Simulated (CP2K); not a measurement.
# 2-acetylpyridine: O 1s absorption

2-acetylpyridine (C₇H₇NO) as a free molecule: its O 1s excitations, computed by linear-response time-dependent DFT in CP2K (PBE with 45 % exact exchange, aug-cc-pVDZ basis) at a relaxed geometry; the core level is corrected by the GW2X method. Each line is drawn as a Gaussian of 0.6 eV full width. The dashed line marks the ionisation threshold.

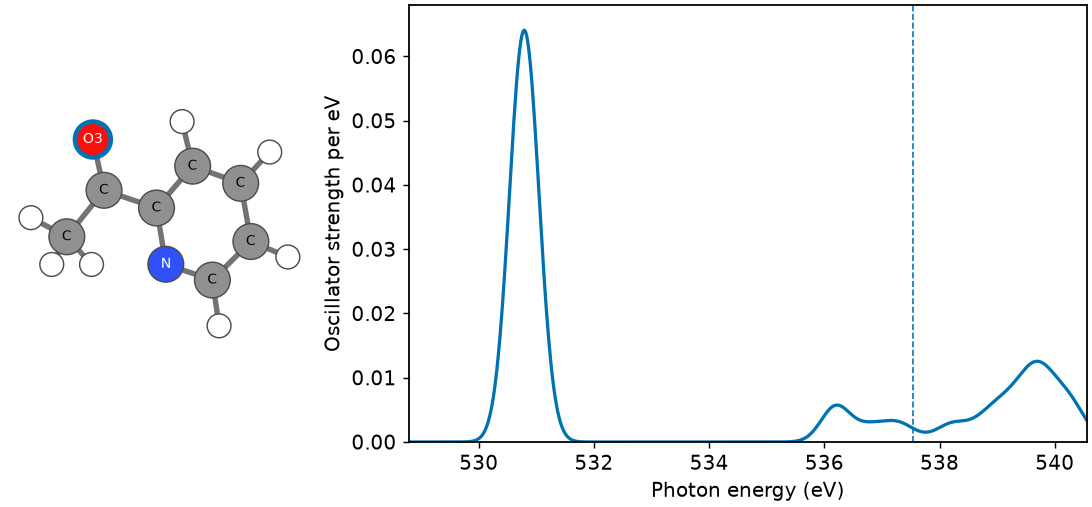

The first maximum lies at 530.8 eV, 6.8 eV below the threshold at 537.5 eV. Measured lines are widened by vibrations, which aren't included, and lines and thresholds may lie up to about 3 eV away. Above the threshold the continuum is cut into single lines by the finite basis, so their positions mean little.

The run (CP2K, core-level spectrum, PBEh(45%), all-electron, C7H7NO, 16 atoms, basis aug-cc-pVDZ) took 77 s on 2 threads of Arm Neoverse V1, shared host.
